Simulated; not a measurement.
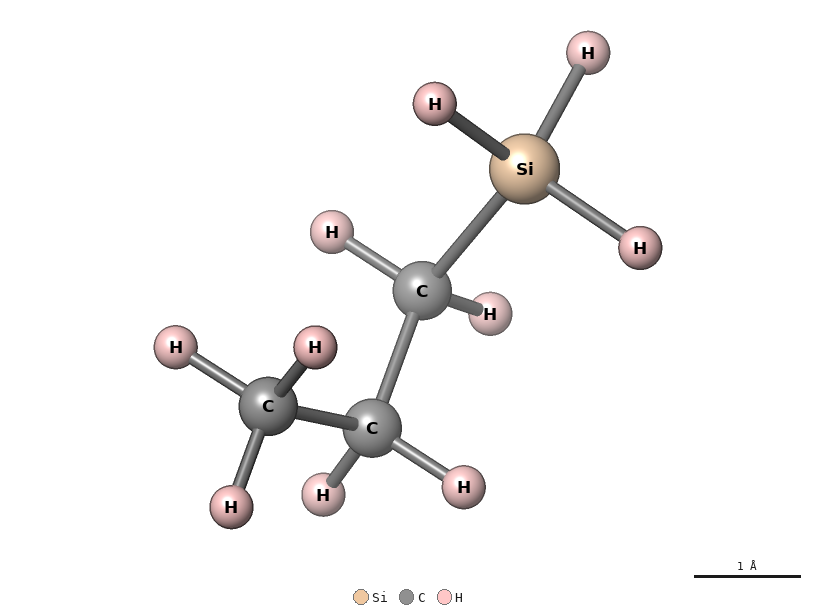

Distant atoms are faded towards the background colour. The geometry was computed by an optimisation with PBE0-D4/def2-TZVP. Masses are those of the most abundant isotopes; constants are for the rigid equilibrium geometry.

> What kind of rotor is it, and what are its rotational constants in MHz?

An asymmetric top (C1): A = 10553, B = 3075, C = 2668 MHz. Ray's parameter κ is −0.90, close to the prolate limit.

Timing: the PBE0-D4/def2-TZVP run behind this (14 atoms in its input) took 70 s of wall time on 4 threads of Intel Xeon Platinum 8259CL. The host was shared with other jobs. The program was a development build.
